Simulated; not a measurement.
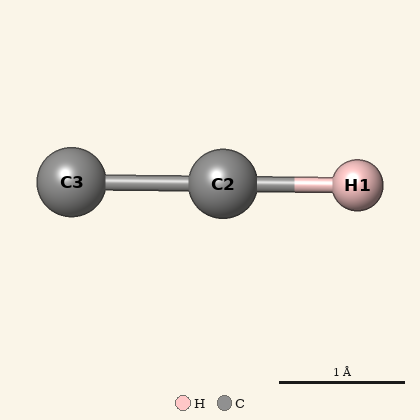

The picture comes from a calculation with the program.

Orthographic view. Atoms fade into the background with distance from the viewer. Charge 0, doublet. Geometry: a fixed input geometry, not necessarily a minimum.

Give the geometry as a Z-matrix, atoms in numerical order, with these reference atoms: 2 to 1; 3 to 2, 1.

```
H  
C    1   1.076
C    2   1.212   1   180.0
```
